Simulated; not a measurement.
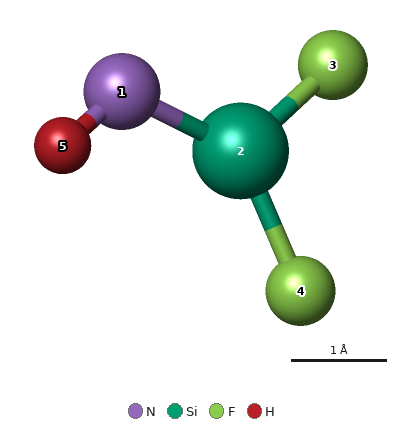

Figure 1. The input geometry (ball-and-stick view, seen at a tilt; atoms are numbered from 1 in the order of the input). Bond lengths as drawn: F–Si 1.60 to 1.61 Å, H–N 1.02 Å and N–Si 1.58 Å.

# SiNHF2: single-point calculation

- system: SiNHF2
- method: PBE/def2-TZVP, RKS

The geometry was optimised with B3LYP/def2-SVP.

**Input file**
```yaml
basis:
  gaussian:
    orbitals: def2-TZVP
crystal:
  periodic: [false, false, false]
  atoms:
    - {symbol: "N", position_ang: [-0.048580, 1.007439, -0.922493]}
    - {symbol: Si, position_ang: [0.138361, -0.369723, -0.169193]}
    - {symbol: F, position_ang: [1.592871, -0.916207, 0.206812]}
    - {symbol: F, position_ang: [-0.856715, -1.502606, 0.385963]}
    - {symbol: H, position_ang: [-0.971037, 1.362997, -1.165589]}
hamiltonian:
  xc: pbe
```

Launched with:
```bash
dft run job.yaml --threads 1 --pin off --max-ram 3480MiB --events-out events.jsonl --progress --plain --runs-dir runs
```

**The program's output**
```
Functional definition: PBE
  name "PBE"
  parameter kappa = 0.804
  parameter beta = 0.06672455060314922
  exchange = pbe_x(kappa = kappa, mu = beta*pi^2/3)
  correlation = pbe_c(beta = beta)
763 factors; their error is unknown
mean field evaluation 1: about -14797.4932 eV, gradient 9.0e1 eV
mean field evaluation 2: about -14713.2711 eV, gradient 1.6e2 eV
mean field evaluation 4: about -14811.7712 eV, gradient 2.5e1 eV
mean field evaluation 8: about -14812.6545 eV, gradient 2.1e-1 eV
mean field evaluation 16: about -14812.6465 eV, gradient 1.0e-4 eV
mean field -14812.64649801 eV, -544.3547184293 hartree, gradient 3.1e-5 eV, S^2 0.000000; 0 other end points of the search recorded, 0 dependent functions left out
reference -14812.64653006 eV, -544.3547196074 hartree; 20, 20 occupied and 116, 116 virtual orbitals, 763 factors
Total energy: -14812.64653006 eV, -544.3547196074 hartree
```

**Results in brief**

- outcome: converged
- total energy: −544.354720 hartree
- basis functions: 136
- SCF solution under orbital rotations: stable
- hardware: 1 thread of Arm Neoverse V2, 24 GiB of memory available, shared host
- wall time: 2.3 s
- peak memory: 0.12 GiB
